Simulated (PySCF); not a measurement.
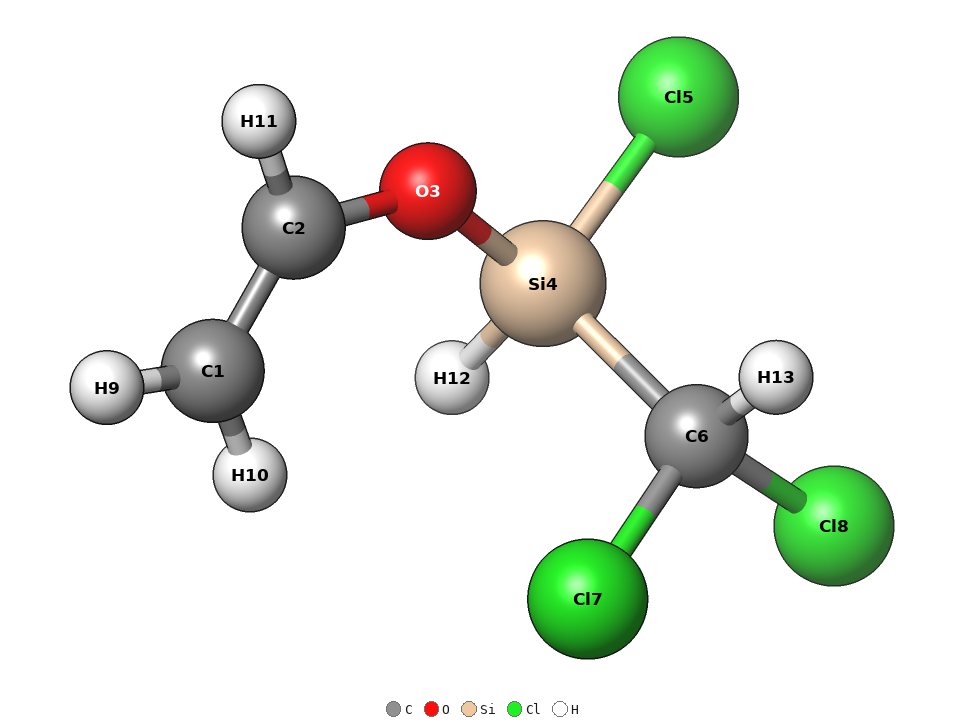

The geometry was computed by an optimisation with GFN2-xTB. No frequency run is at hand to confirm it as a minimum. Properties computed with B3LYP/pcJ-1 indirect spin-spin coupling, non-relativistic, gas phase (PySCF 2.14.0). Isotopes: 13C, 1H, 17O, 29Si.

Give the spin–spin coupling constants of these pairs, with the number of bonds between them: O3/Si4, Si4/C6, Si4/H12, C2/Si4, Si4/H13, C1/Si4, Si4/H11.

```csv
pair,bonds apart,J (Hz)
"O3, Si4",1,−23.1
"Si4, C6",1,−83.7
"Si4, H12",1,−312.7
"C2, Si4",2,1.9
"Si4, H13",2,1.0
"C1, Si4",3,−1.5
"Si4, H11",3,−12.7
```

The geometry is semi-empirical. Around Si such bond lengths and angles can be off by a tenth of an ångström or more and by several degrees, and values that hang on the shape move with them.

Time and hardware: the B3LYP/pcJ-1 indirect spin-spin coupling run behind this (13 atoms in its input) took 3.5 min (wall time) on one thread of Arm Neoverse V1, with a peak memory of 1.1 GiB. The host was shared with other jobs.
